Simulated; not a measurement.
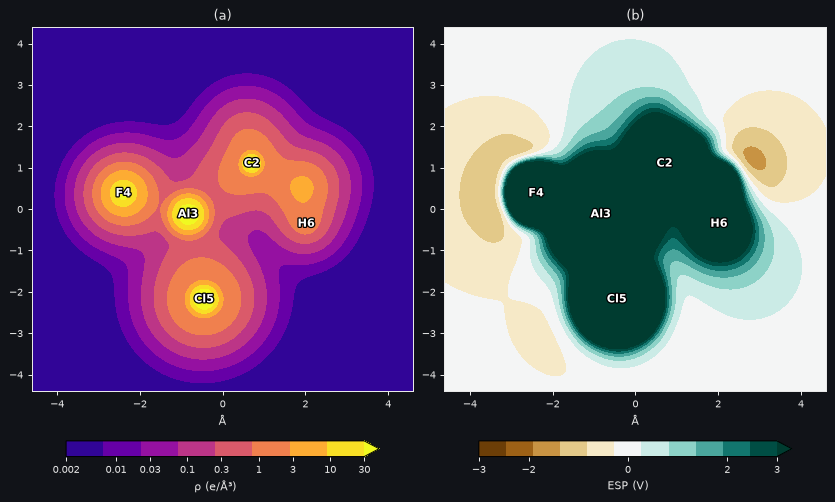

Figure 1: CH$_{3}$AlClFO. (a) total electron density; (b) electrostatic potential on the plane of atoms F4, Al3 and Cl5.

Geometry: PBE0-D4/def2-TZVP.

Theory: RKS PBE0-D4/def2-TZVPP.

```xyz
8

O     0.0780    0.0730    1.6692
C     0.0513   -0.7107    0.4823
Al   -0.2574    0.3626   -1.1288
F    -0.8368   -0.2552   -2.5362
Cl    0.2194    2.3965   -1.0614
H     0.6551    0.8291    1.5374
H     0.9556   -1.3304    0.3860
H    -0.7731   -1.4219    0.5957
```

### Read the bonding off the picture.

Atoms in the plane: C, Al, F, Cl and H.
Al–F (1.64 Å): the density is about 0.93 e/Å³ at the midpoint.
C–Al (1.96 Å): ρ at the midpoint is about 0.75 e/Å³.
Al–Cl (2.09 Å): ρ is about 0.75 e/Å³ halfway.
Outside the dense part of the molecule the potential is most negative (−1.6 V) near O1, which lies off the plane.

Time and hardware: the PBE0-D4/def2-TZVPP single point behind this (8 atoms in its input) took 4.7 s on 2 threads of Arm Neoverse V1. The host was shared, so the time is rough. The program was a development build.
